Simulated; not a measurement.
**C$_{3}$H$_{8}$OSi (SMILES C=C([SiH3])CO): density, localisation and related maps**

Input

```
crystal:
  periodic: [false, false, false]
  atoms:
    - { symbol: C, position_ang: [-0.5374, 1.4109, 0.2675] }
    - { symbol: C, position_ang: [-0.1284, 0.1948, 0.1143] }
    - { symbol: Si, position_ang: [0.8748, -0.6237, 1.4306] }
    - { symbol: C, position_ang: [-0.3086, -0.6806, -1.0795] }
    - { symbol: O, position_ang: [0.97123, -1.14267, -1.59688] }
    - { symbol: H, position_ang: [-0.382, 2.0738, 1.1366] }
    - { symbol: H, position_ang: [-1.1852, 1.9228, -0.4976] }
    - { symbol: H, position_ang: [0.3219, -1.8997, 1.8159] }
    - { symbol: H, position_ang: [1.0079, 0.2734, 2.6779] }
    - { symbol: H, position_ang: [2.2689, -0.8798, 0.9304] }
    - { symbol: H, position_ang: [-0.71652, -0.01159, -1.93817] }
    - { symbol: H, position_ang: [-0.93769, -1.50098, -0.93906] }
    - { symbol: H, position_ang: [1.38342, -1.64879, -0.88476] }
basis:
  gaussian: { orbitals: def2-SVP }
hamiltonian:
  xc: r2scan
relax:
  f_tol: 0.015
  max_steps: 40
output:
  orbitals: {}
```

Run with:

```sh
dft run input.yaml --threads 2 --pin off --max-ram 3072MiB --backend cpu --events-out ev --progress --plain --runs-dir out
```

The fields are those of the run's last geometry, not of the input's.

Method: RKS r2SCAN/def2-SVP.

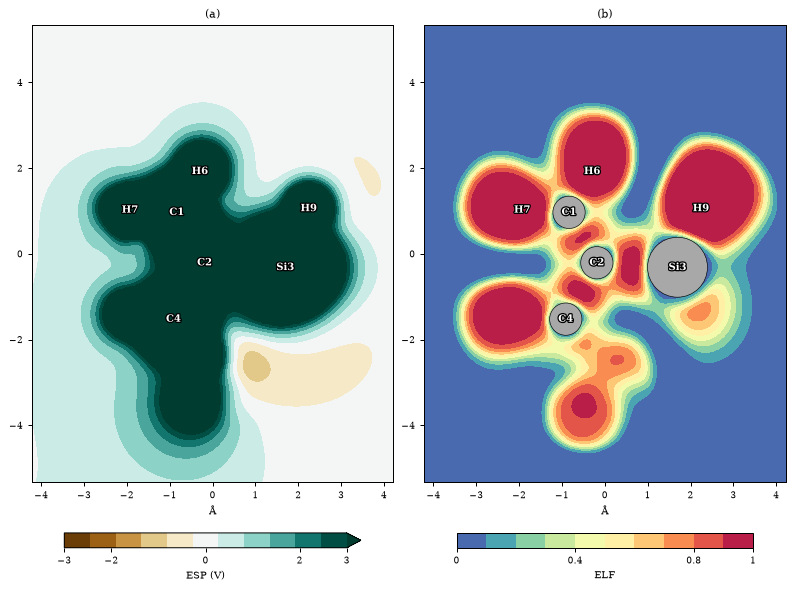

Figure 1. (a) molecular electrostatic potential; (b) ELF on the plane of atoms C2, C1 and H6. Grey discs cover the atomic cores in the ELF map.

What do the fields say about this system?

- The plane passes through C, Si and H nuclei.
- C–C (1.34 Å): the ELF peaks at about 0.95 between the atoms: a short, multiple covalent bond.
- C–Si (1.89 Å): the ELF peaks at about 0.95 between the atoms; a shared electron pair.
- C–C (1.50 Å): the ELF peaks at about 0.95 between the atoms (a covalent bond).
- C–H (1.10 Å): the ELF climbs to about 1 towards the hydrogen, as it does in any bond to H; a covalent bond by its length.
- Si–H (1.50 Å): the ELF climbs to about 1 towards the hydrogen.
- The ELF also peaks beside O5, away from the bonds: lone-pair regions.
- In this plane, outside the dense part of the molecule, the potential is most negative (−1.1 V) near O5, which lies off the plane.

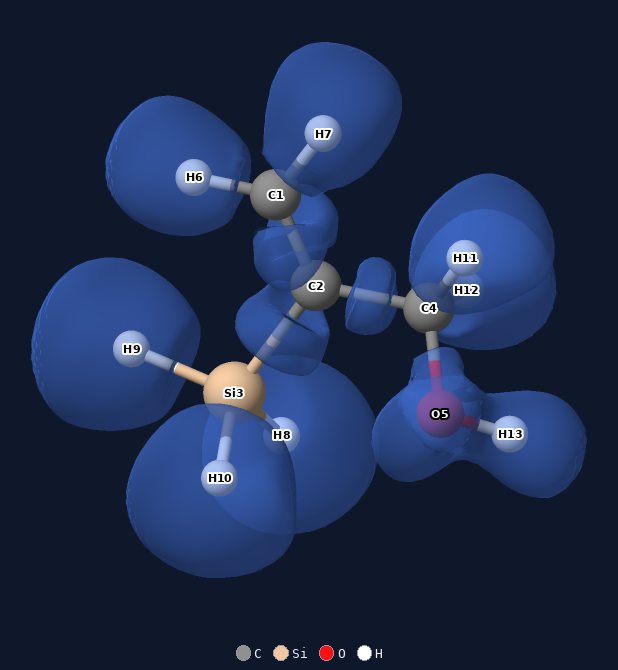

Figure 2. Isosurface of the ELF at 0.75 (blue), seen at a tilt. Only the valence region is drawn (cores and ρ < 0.01 e/Å³ removed).

What do the ELF domains correspond to?

The surface consists of two regions between bonded C–C atoms (shared pairs), one region between bonded C–Si atoms (shared pairs), seven regions around hydrogen nuclei and one joined region spread over several atoms (H, O), in which their bonds and any lone pairs are merged. Along the contacts the grid gives the following. C–O (1.42 Å): the ELF peaks at about 0.90 between the atoms, as expected for a polar covalent bond.

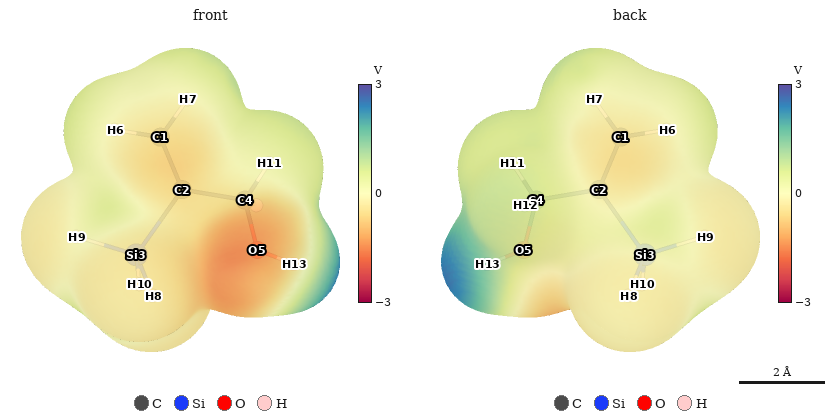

Figure 3. The electrostatic potential painted on the density surface at 0.002 e/bohr³, seen from the front and from behind; the colour scale runs from red (negative) to blue (positive).

Which sites attract a positive test charge, and which a negative one?

A positive charge is drawn to the negative regions and a negative charge to the positive ones. The most negative region (about −1.5 V) lies over O5, the most positive (about +2.5 V) over H13. O5 is a likely acceptor of a hydrogen bond.

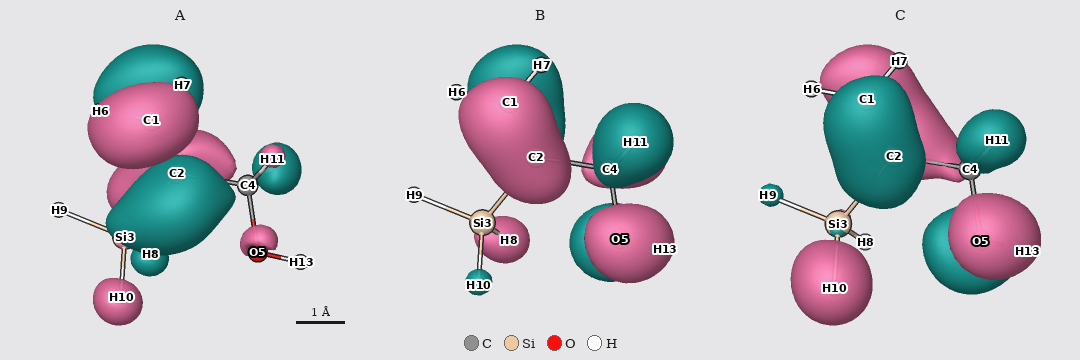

Figure 4. Three frontier orbitals at ±0.1 Å⁻³ᐟ² (teal and pink are the two phases), in no order.

Which picture is the HOMO−1, the HOMO and the LUMO?

C is the HOMO−1 (−7.08 eV). It lies mainly on O5 (about 35 %), C2 (about 15 %), C1 (about 15 %), Si3 (about 5 %) and C4 (about 5 %). B is the HOMO (−6.34 eV). It lies mainly on O5 (about 30 %), C1 (about 20 %), C2 (about 15 %), C4 (about 10 %), H12 (about 5 %) and H11 (about 5 %). A is the LUMO (−1.11 eV). Its weight (Hirshfeld) is mainly on C1 (about 35 %), C2 (about 30 %) and Si3 (about 10 %); π-antibonding (π*) across C1–C2.

What is the HOMO–LUMO gap?

5.23 eV between the orbital energies.

Time and hardware: the r2SCAN/def2-SVP relaxation behind this (13 atoms in its input) took 57 s on 2 threads of AMD EPYC 9R45 (Zen 5), with a peak memory of 0.19 GiB. The host was shared, and the program was a development build.
